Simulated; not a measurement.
**3 C2H6 + 3 CH4 in a periodic box: molecular dynamics**

Purpose: to see how the packed molecules move, order and perhaps react. The start is relaxed first. Runs: 30 steps of 0.5 fs under a Langevin thermostat at 400 K; 50 steps of 0.5 fs under a Nosé-Hoover thermostat at 400 K. The molecules were packed at random to 0.618 g/cm³.

All numbers below are computed with an electronic-structure code (DFT r2SCAN+D3(BJ), plane waves, PAW, scalar-relativistic, no spin polarisation).

## (1) The starting structure

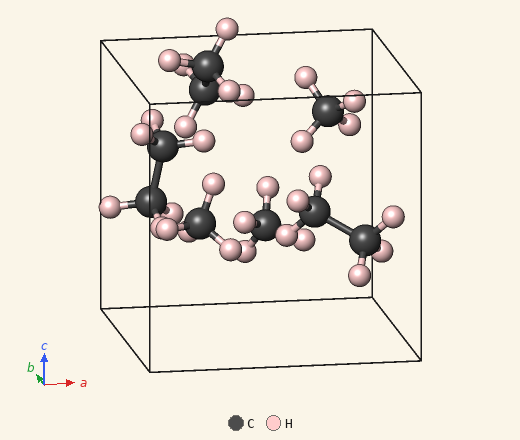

Start, viewed slightly off an axis; carbon dark grey, hydrogen pink. Each atom of the cell is drawn once.

The coordinates stand in the first input below.

## (2) Preparing the start

Input file input.yaml:

```yaml
crystal:
  lattice:
    - [7.191966, 0.0, 0.0]
    - [0.0, 7.191966, 0.0]
    - [0.0, 0.0, 7.191966]
  atoms:
    - { symbol: C, position: [0.3063874, 0.6646591, 0.8580844] }
    - { symbol: C, position: [0.286991, 0.4964844, 0.9856329] }
    - { symbol: H, position: [0.4520731, 0.6912918, 0.8240794] }
    - { symbol: H, position: [0.2315972, 0.643484, 0.7275163] }
    - { symbol: H, position: [0.2505701, 0.789938, 0.9235032] }
    - { symbol: H, position: [0.1413053, 0.4698517, 1.019638] }
    - { symbol: H, position: [0.3428083, 0.3712056, 0.9202141] }
    - { symbol: H, position: [0.3617811, 0.5176595, 1.1162011] }
    - { symbol: C, position: [0.6493743, 0.3236631, 0.469004] }
    - { symbol: C, position: [0.8204704, 0.2423231, 0.3739382] }
    - { symbol: H, position: [0.5583105, 0.3924771, 0.3686947] }
    - { symbol: H, position: [0.5683374, 0.2153792, 0.5382689] }
    - { symbol: H, position: [0.6884676, 0.4263653, 0.5739514] }
    - { symbol: H, position: [0.9115342, 0.173509, 0.4742475] }
    - { symbol: H, position: [0.7813771, 0.1396209, 0.2689908] }
    - { symbol: H, position: [0.9015073, 0.3506069, 0.3046733] }
    - { symbol: C, position: [0.2003264, 0.9316087, 0.5880684] }
    - { symbol: C, position: [0.1582429, 0.9407467, 0.3805279] }
    - { symbol: H, position: [0.185661, 1.0681351, 0.6531485] }
    - { symbol: H, position: [0.1058175, 0.8361676, 0.659125] }
    - { symbol: H, position: [0.342216, 0.8834195, 0.6132704] }
    - { symbol: H, position: [0.1729084, 0.8042203, 0.3154478] }
    - { symbol: H, position: [0.0163534, 0.9889359, 0.3553259] }
    - { symbol: H, position: [0.2527518, 1.0361878, 0.3094712] }
    - { symbol: C, position: [0.5535875, 0.7989929, 0.3100118] }
    - { symbol: H, position: [0.6843289, 0.7372041, 0.2647953] }
    - { symbol: H, position: [0.4574842, 0.689342, 0.3512005] }
    - { symbol: H, position: [0.4933819, 0.8787704, 0.1961413] }
    - { symbol: H, position: [0.5791552, 0.890655, 0.4279102] }
    - { symbol: C, position: [0.7646868, 0.6896101, 0.752187] }
    - { symbol: H, position: [0.6971923, 0.7692422, 0.862] }
    - { symbol: H, position: [0.8410215, 0.5738964, 0.8133346] }
    - { symbol: H, position: [0.8607307, 0.7791552, 0.6766029] }
    - { symbol: H, position: [0.6598028, 0.6361468, 0.6568104] }
    - { symbol: C, position: [0.24022, 0.3968207, 0.424961] }
    - { symbol: H, position: [0.2920088, 0.4092464, 0.5668032] }
    - { symbol: H, position: [0.1061973, 0.3261652, 0.4261379] }
    - { symbol: H, position: [0.338705, 0.3169274, 0.3420549] }
    - { symbol: H, position: [0.2239689, 0.5349439, 0.3648481] }
basis:
  ecutwfc: 500.0
kpoints:
  mp_grid: { grid: [1, 1, 1] }
hamiltonian:
  xc: r2scan
  dispersion: d3bj
scf:
  occupations: { method: fermi_dirac, width: 0.05 }
  lower_state_search: "off"
relax:
  f_tol: 0.3
  max_steps: 15
  adjacent_minimum: "off"
```

Started as:

```console
$ dft run input.yaml --threads 1 --pin off --max-ram 3072MiB --backend cpu --events-out ev --progress --plain --runs-dir out
```

Output (excerpt; [...] marks lines left out):

```text
Warning: the engine holds no damping parameters fitted to this dispersion correction and functional, so the run takes those fitted to r2scan beside the three-body term, which d3bj leaves out (hamiltonian.dispersion, under Limitations)
Warning: RAYON_NUM_THREADS=1 ignored (pool sized by the plan → 1); use --threads N
[...]
Pseudopotentials: kind: paw
Pseudopotential: C, paw, valence charge 4, recommended cutoff 500 eV (meta_gga), C.paw
Pseudopotential: H, paw, valence charge 1, recommended cutoff 500 eV (meta_gga), H.paw
Functional definition: r2SCAN
[...]
Crystal: 39 atoms, lattice volume = 372.000 Å³
Basis set: ecut = 500 eV, 9435 PW (Γ), exchange–correlation on 216×216×216 points (64 copies of the dense FFT grid, shifted against one another)
Bands: 72, of which v1, the nominal top of the filled ones, is band 33 counted from 1 (32 counted from 0)
Symmetry: 1 space group operations
Space group: P1 (ITA 1), of the structure as read, at distance tolerance 7.2e-5 Å
k-points: 1
[...]
SCF iter   1: F=-2751.149922 eV  HF=-2751.999817 eV  |F-HF|=8.50e-1  |Δ(HF+E_count)|=         —  Δρ=4.58e-3  dr2=6.46e-2  dr2_τ=2.25e0  ethr=1.77e-3  ⟨swp⟩=6.0  Hψ=354  notcnv=0  defer=11
[...]
relax step   1: F+E_penalty+E_count = -2751.19248667 eV  Δ(F+E_penalty+E_count) = +0.000e0 eV  max|allowed force component| = 6.861e-1 eV/Å  Δτ_max = 0.0000 Å  (7 SCF iters, dr2 threshold 1.00e-4 eV, accepted)
[...]
relax step   4: F+E_penalty+E_count = -2752.09881296 eV  Δ(F+E_penalty+E_count) = -1.636e-1 eV  max|allowed force component| = 5.286e-1 eV/Å  Δτ_max = 0.2000 Å  (8 SCF iters, accepted)
[...]
relax step   5: F+E_penalty+E_count = -2752.22856952 eV  Δ(F+E_penalty+E_count) = -1.298e-1 eV  max|allowed force component| = 4.587e-1 eV/Å  Δτ_max = 0.1949 Å  (5 SCF iters, dr2 threshold 1.00e-4 eV, accepted)
[...]
```

## (3) The log goes on: start relaxed

The log, continued:

```text
relax step   6: F+E_penalty+E_count = -2752.37789680 eV  Δ(F+E_penalty+E_count) = -1.493e-1 eV  max|allowed force component| = 3.307e-1 eV/Å  Δτ_max = 0.2000 Å  (5 SCF iters, dr2 threshold 1.00e-4 eV, accepted)
automatic band count: iteration 1 solves 38 bands in place of 72: the levels show a gap, and the empty bands left out lie too high to hold charge; the band table lists the bands solved (type scf.n_extra_bands for more)
preconditioner: auto → Resta (q_TF=auto, 2.045 Å⁻¹)  ε∞=2.5  [insulator: Δε(μ)=7.240 eV  Ē_g=12.780 eV  σ=0.050 eV  W_gap=1.00  n_scr=56 (ndim 8)  ℏωp=15.6 eV  f_vac=0.226  D(μ)=0.00/eV (n_scr^D=0)  ε∞_Penn≈2.5]
relax step   7: F+E_penalty+E_count = -2752.48192035 eV  Δ(F+E_penalty+E_count) = -1.040e-1 eV  max|allowed force component| = 2.686e-1 eV/Å  Δτ_max = 0.1955 Å  (8 SCF iters, accepted)
automatic band count: iteration 1 solves 38 bands in place of 72: the levels show a gap, and the empty bands left out lie too high to hold charge; the band table lists the bands solved (type scf.n_extra_bands for more)
preconditioner: auto → Resta (q_TF=auto, 2.045 Å⁻¹)  ε∞=2.5  [insulator: Δε(μ)=7.216 eV  Ē_g=12.766 eV  σ=0.050 eV  W_gap=1.00  n_scr=56 (ndim 8)  ℏωp=15.6 eV  f_vac=0.219  D(μ)=0.00/eV (n_scr^D=0)  ε∞_Penn≈2.5]
relax step   8: F+E_penalty+E_count = -2752.57664072 eV  Δ(F+E_penalty+E_count) = -9.472e-2 eV  max|allowed force component| = 2.029e-1 eV/Å  Δτ_max = 0.1909 Å  (8 SCF iters, accepted)
automatic band count: iteration 1 solves 38 bands in place of 72: the levels show a gap, and the empty bands left out lie too high to hold charge; the band table lists the bands solved (type scf.n_extra_bands for more)
preconditioner: auto → Resta (q_TF=auto, 2.045 Å⁻¹)  ε∞=2.5  [insulator: Δε(μ)=7.194 eV  Ē_g=12.726 eV  σ=0.050 eV  W_gap=1.00  n_scr=56 (ndim 8)  ℏωp=15.6 eV  f_vac=0.213  D(μ)=0.00/eV (n_scr^D=0)  ε∞_Penn≈2.5]
relax step   9: F+E_penalty+E_count = -2752.64195857 eV  Δ(F+E_penalty+E_count) = -6.532e-2 eV  max|allowed force component| = 3.053e-1 eV/Å  Δτ_max = 0.1918 Å  (8 SCF iters, accepted)
automatic band count: iteration 1 solves 38 bands in place of 72: the levels show a gap, and the empty bands left out lie too high to hold charge; the band table lists the bands solved (type scf.n_extra_bands for more)
preconditioner: auto → Resta (q_TF=auto, 2.045 Å⁻¹)  ε∞=2.5  [insulator: Δε(μ)=7.181 eV  Ē_g=12.719 eV  σ=0.050 eV  W_gap=1.00  n_scr=56 (ndim 8)  ℏωp=15.6 eV  f_vac=0.206  D(μ)=0.00/eV (n_scr^D=0)  ε∞_Penn≈2.5]
relax step  10: F+E_penalty+E_count = -2752.69071439 eV  Δ(F+E_penalty+E_count) = -4.876e-2 eV  max|allowed force component| = 3.905e-1 eV/Å  Δτ_max = 0.1931 Å  (7 SCF iters, accepted)
automatic band count: iteration 1 solves 38 bands in place of 72: the levels show a gap, and the empty bands left out lie too high to hold charge; the band table lists the bands solved (type scf.n_extra_bands for more)
preconditioner: auto → Resta (q_TF=auto, 2.045 Å⁻¹)  ε∞=2.5  [insulator: Δε(μ)=7.134 eV  Ē_g=12.662 eV  σ=0.050 eV  W_gap=1.00  n_scr=56 (ndim 8)  ℏωp=15.6 eV  f_vac=0.202  D(μ)=0.00/eV (n_scr^D=0)  ε∞_Penn≈2.5]
relax step  11: F+E_penalty+E_count = -2752.74453525 eV  Δ(F+E_penalty+E_count) = -5.382e-2 eV  max|allowed force component| = 3.745e-1 eV/Å  Δτ_max = 0.1950 Å  (5 SCF iters, dr2 threshold 1.00e-4 eV, accepted)
automatic band count: iteration 1 solves 38 bands in place of 72: the levels show a gap, and the empty bands left out lie too high to hold charge; the band table lists the bands solved (type scf.n_extra_bands for more)
preconditioner: auto → Resta (q_TF=auto, 2.045 Å⁻¹)  ε∞=2.5  [insulator: Δε(μ)=7.159 eV  Ē_g=12.635 eV  σ=0.050 eV  W_gap=1.00  n_scr=56 (ndim 8)  ℏωp=15.6 eV  f_vac=0.191  D(μ)=0.00/eV (n_scr^D=0)  ε∞_Penn≈2.5]
relax step  12: F+E_penalty+E_count = -2752.79659479 eV  Δ(F+E_penalty+E_count) = -5.206e-2 eV  max|allowed force component| = 2.781e-1 eV/Å  Δτ_max = 0.1947 Å  (5 SCF iters, dr2 threshold 1.00e-4 eV, accepted)
automatic band count: iteration 1 solves 38 bands in place of 72: the levels show a gap, and the empty bands left out lie too high to hold charge; the band table lists the bands solved (type scf.n_extra_bands for more)
preconditioner: auto → Resta (q_TF=auto, 2.045 Å⁻¹)  ε∞=2.5  [insulator: Δε(μ)=7.247 eV  Ē_g=12.744 eV  σ=0.050 eV  W_gap=1.00  n_scr=56 (ndim 8)  ℏωp=15.6 eV  f_vac=0.194  D(μ)=0.00/eV (n_scr^D=0)  ε∞_Penn≈2.5]
relax step  13: F+E_penalty+E_count = -2752.79660097 eV  Δ(F+E_penalty+E_count) = -6.188e-6 eV  max|allowed force component| = 2.785e-1 eV/Å  Δτ_max = 0.0000 Å  (4 SCF iters, accepted)
preconditioner: auto → Resta (q_TF=auto, 2.045 Å⁻¹)  ε∞=1.9  [insulator: Δε(μ)=7.248 eV  Ē_g=16.179 eV  σ=0.050 eV  W_gap=1.00  n_scr=56 (ndim 8)  ℏωp=15.6 eV  f_vac=0.194  D(μ)=0.00/eV (n_scr^D=0)  ε∞_Penn≈1.9]
Free energy (F): -2752.796601 eV
Harris-Foulkes:  -2752.796601 eV  (|F-HF|=7.09e-8)
Internal energy: -2752.796601 eV  (E = F + TS)
E sigma→0 (E₀):  -2752.796601 eV
Fermi energy:    -0.886887 eV
--- Per-component energies (eV) ---
  E_band       = -551.521724
  E_kinetic    = 1242.013263
  E_local      = -3220.907946  (includes V_loc(G=0)·N_el)
  E_nonlocal   = 291.580397
  E_hartree    = 1072.544086
  E_xc         = -701.400760
  E_vxc        = -981.184149  (∫ρ·V_xc dr)
  E_paw        = -926.389275  (= ΣΔE_a)
  E_vpaw       = -85.030675  (= ΣTr[D̂ρ^β])
  E_aug_tail   = -0.014579  (compensation charges beyond the density's cutoff)
  E_vtau       = 56.936446  (kinetic-family band-sum trace: ∫τ·v_τ [+ j·A + Jᵃ·Aᵃ] dr)
  E_ewald      = -509.273461
  E_disp       = -0.725363  (pairwise vdW)
  E_core_change = -0.222964  (= ΣΔE_core)
  E_smearing   = -0.000000  (= −TS)
  E_closure    = -0.000000  (closes the sum)
  Σ components = -2752.796601   (vs F -2752.796601, Δ=0.00e0)
--- Forces (eV/Å), atoms counted from 1 ---
  atom   1  C      0.00736281     0.11538433     0.15751229
  atom   2  C     -0.02157071    -0.10704456    -0.16443407
  atom   3  H     -0.25959049    -0.16725966     0.06077326
  atom   4  H      0.02665970     0.01815457     0.12122511
  atom   5  H      0.18218961    -0.21329223    -0.23634937
  atom   6  H      0.24832479     0.14483063    -0.06128003
  atom   7  H     -0.17819443     0.18874383     0.24100585
  atom   8  H     -0.00542317    -0.02762129    -0.07917600
  atom   9  C     -0.10178629    -0.03477497    -0.06804047
  atom  10  C      0.07842937    -0.02462157     0.08299973
  atom  11  H      0.24387721    -0.10340422     0.19049351
  atom  12  H      0.11250131     0.16462657    -0.14648054
  atom  13  H     -0.04725335    -0.04127322    -0.08666217
  atom  14  H     -0.22119552     0.08622666    -0.16613555
  atom  15  H      0.04152092     0.06415139     0.10312946
  atom  16  H     -0.07367467    -0.10119646     0.09690300
  atom  17  C      0.00824225    -0.07749734     0.05988975
  atom  18  C      0.02258946     0.04652119    -0.03201727
  atom  19  H      0.00891116    -0.02535874    -0.00314422
  atom  20  H      0.10708378     0.06152800    -0.06877969
  atom  21  H     -0.13321324     0.08095769    -0.05472817
  atom  22  H      0.00362509     0.03477472    -0.01357158
  atom  23  H      0.09759904    -0.03720170     0.04178366
[...]
  atom  24  H     -0.08826932    -0.04874285     0.07089669
  atom  25  C     -0.01641309    -0.09364127     0.17418734
  atom  26  H     -0.16239490     0.07536243     0.05550911
  atom  27  H      0.18197401     0.17876263    -0.06854574
  atom  28  H      0.00197183    -0.00941177     0.02310263
  atom  29  H     -0.00973196    -0.16527482    -0.19649116
  atom  30  C      0.16029634     0.11591664    -0.04965347
  atom  31  H     -0.05286621    -0.27854060    -0.12465155
  atom  32  H     -0.01675321     0.11774724    -0.08220883
  atom  33  H     -0.19296348     0.04023280     0.25484128
  atom  34  H      0.08080964     0.01612173     0.03017030
  atom  35  C      0.03030406     0.18422807    -0.04043889
  atom  36  H     -0.22555210    -0.07531792    -0.07308139
  atom  37  H      0.04251760     0.04515326    -0.04468030
  atom  38  H     -0.02690841     0.10258337     0.00955828
  atom  39  H      0.14692715    -0.25052832     0.08658267
  max |Σ_I F_I| component: 3.74e-5 eV/Å
--- Relaxed structure (13 steps of the walk, 13 accepted, 0 SCFs on fresh bases) ---
  F+E_penalty+E_count = -2752.79660097 eV   max|allowed force component| = 2.785e-1 eV/Å
  atoms:
    - { symbol: C, position: [0.2523850179063999, 0.6342930708291689, 0.9390485145852671] }
    - { symbol: C, position: [0.28282838793019327, 0.4316557950090731, 0.9953247986566399] }
    - { symbol: H, position: [0.38479921649623366, 0.7094104560374024, 0.9277773203880294] }
    - { symbol: H, position: [0.18271128435893652, 0.643329533187477, 0.8047546285326255] }
    - { symbol: H, position: [0.16607742736080688, 0.7094409220206872, 1.0406977984197858] }
    - { symbol: H, position: [0.15001433940297332, 0.35727425290169224, 1.0121271114732546] }
    - { symbol: H, position: [0.36527757666195004, 0.3561175641014158, 0.8904836050391223] }
    - { symbol: H, position: [0.3568836027602464, 0.42243600439680346, 1.1275098542067776] }
    - { symbol: C, position: [0.6237387099582384, 0.2820491420057155, 0.46126618096526056] }
    - { symbol: C, position: [0.7766951188317031, 0.23236734847984458, 0.32292399644461234] }
    - { symbol: H, position: [0.5008280729624424, 0.3373758104000951, 0.38974919126352364] }
    - { symbol: H, position: [0.5781755203194421, 0.16053515435584956, 0.5414818993496311] }
    - { symbol: H, position: [0.6719845738708159, 0.38664299787362877, 0.5607836602732599] }
    - { symbol: H, position: [0.894499475253745, 0.16836545945091597, 0.3955041683044936] }
    - { symbol: H, position: [0.727408979288615, 0.13467091304239426, 0.2173659302222907] }
    - { symbol: H, position: [0.8294050639641991, 0.3553945707221251, 0.2506685902527997] }
    - { symbol: C, position: [0.24031166928790773, 0.9849136126235307, 0.5632372944941466] }
    - { symbol: C, position: [0.2391717856889571, 0.9627038226943708, 0.3526023531206142] }
    - { symbol: H, position: [0.23897397057321165, 1.1305700665027185, 0.6048305950921293] }
    - { symbol: H, position: [0.11949538422285268, 0.9177432278545651, 0.6267808088584684] }
    - { symbol: H, position: [0.3645306398458713, 0.9210184004944588, 0.6240725289290435] }
    - { symbol: H, position: [0.2559873057661445, 0.8171239202892214, 0.31454094904449564] }
    - { symbol: H, position: [0.10921772718606787, 1.0118216621708573, 0.2909838196777814] }
    - { symbol: H, position: [0.35283164040266846, 1.0396102932564641, 0.28703909299060676] }
    - { symbol: C, position: [0.6500889008094741, 0.7546546024084928, 0.26073557125850866] }
    - { symbol: H, position: [0.7886853188160483, 0.6990251928795078, 0.2318437068588074] }
    - { symbol: H, position: [0.5548528636048334, 0.6402714653289127, 0.29177930651488193] }
    - { symbol: H, position: [0.5997183279443522, 0.829606324910624, 0.13980005114996574] }
    - { symbol: H, position: [0.6554509327649771, 0.849169789546667, 0.3795153617289995] }
    - { symbol: C, position: [0.7741945249094766, 0.7136867659815933, 0.7592848127337347] }
    - { symbol: H, position: [0.8011448323903759, 0.8485125539446164, 0.8254709523847912] }
    - { symbol: H, position: [0.800769767902226, 0.6022489421323669, 0.8589364922228434] }
    - { symbol: H, position: [0.8659718493404327, 0.6966805560004417, 0.6392476215031585] }
    - { symbol: H, position: [0.6302281549307751, 0.7069019675295145, 0.712742446468229] }
    - { symbol: C, position: [0.13893903879158193, 0.47541222369349884, 0.4830545451586306] }
    - { symbol: H, position: [0.2733744806399, 0.5247112574811605, 0.5347763640147244] }
    - { symbol: H, position: [0.0597643863499662, 0.4148483830816868, 0.5969983466571986] }
    - { symbol: H, position: [0.1608807247419405, 0.37011001040709707, 0.37715956829021374] }
    - { symbol: H, position: [0.06134490576301985, 0.5923549639733449, 0.423922562470655] }
```

Run time: 6.7 min. Hardware: 1 thread of Arm Neoverse V1, shared host; peak memory 1 GiB.

Step by step:

```
step  energy from step 1 (eV/cell)  largest force component (eV/Å)
   1                        0.0000                          0.6861
   2                       -0.5516                          0.2861
   3                       -0.7427                          0.5535
   4                       -0.9063                          0.5286
   5                       -1.0361                          0.4587
   6                       -1.1854                          0.3307
   7                       -1.2894                          0.2686
   8                       -1.3842                          0.2029
   9                       -1.4495                          0.3053
  10                       -1.4982                          0.3905
  11                       -1.5520                          0.3745
  12                       -1.6041                          0.2781
  13                       -1.6041                          0.2785
```

Step 1 is the start. Step 13 solves the same geometry again.

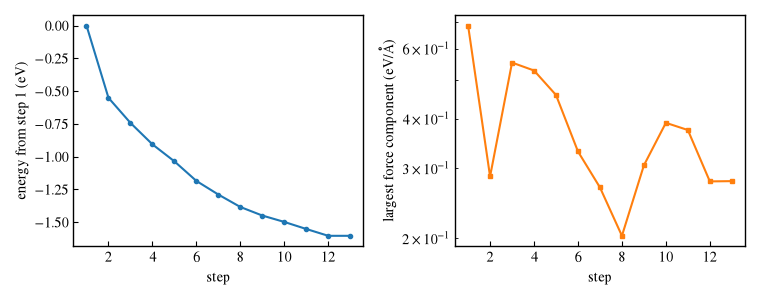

How energy and force went from step to step.

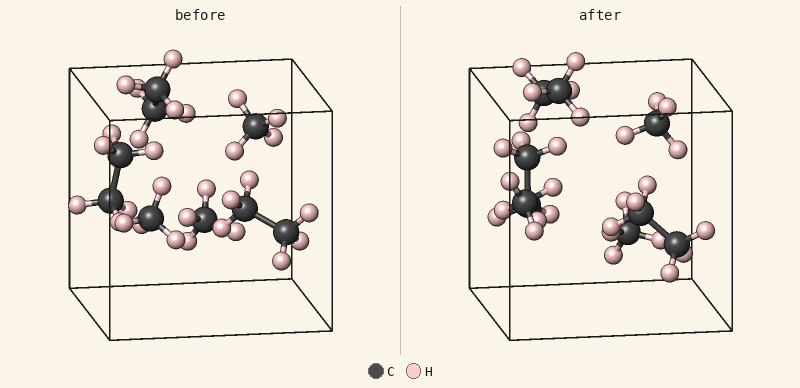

The structure before (left) and after (right), drawn at the same scale. Each atom of the cell is drawn once.

Largest move: H37, 1.42 Å.

[end of part 1 of 3]
